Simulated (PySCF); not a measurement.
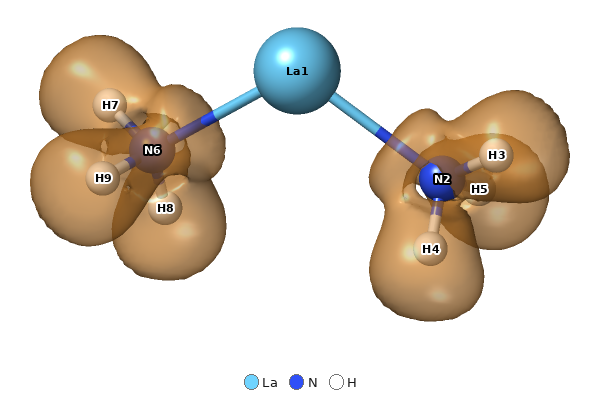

Figure. H$_{6}$LaN$_{2}$ (charge +3). Isosurface of the electron localisation function at 0.75 (orange), seen at a tilt. Core shells and regions of very low density are left out.

Core potentials replace the inner electrons of La.

All numbers below come from PySCF 2.14.0, RKS PBE0, La lcecp-1-SVP with ECP46, N def2-SVP, H def2-SVP; non-relativistic Hamiltonian with scalar-relativistic core potentials where named; density fitting.

```xyz
9

La    1.1657    0.2154   -0.0001
N    -0.1943   -0.0309    2.1058
H     0.2688    0.3203    2.9678
H    -1.1091    0.4604    2.1247
H    -0.4532   -1.0019    2.3707
N    -0.1936   -0.0377   -2.1053
H     0.2955   -0.5188   -2.8865
H    -1.0792   -0.5747   -2.0271
H    -0.5052    0.8487   -2.5500
```

> What do the ELF domains correspond to?

At this value the surface marks out two joined regions spread over several atoms (H, N), in which their bonds and any lone pairs are merged.

Values along some short contacts:
La–N (2.52 Å): the ELF peaks at about 0.95 in the valence shell of N, 0.7 Å from its nucleus, and drops to about 0.30 between the two atoms. N–H (1.04 Å): the ELF climbs to about 1 towards the hydrogen, as it does in any bond to H; a covalent bond by its length.

The PySCF run behind this (9 atoms in its input) took 12 s (wall time) on 2 threads of Arm Neoverse V1. The host was shared, so the time is rough.
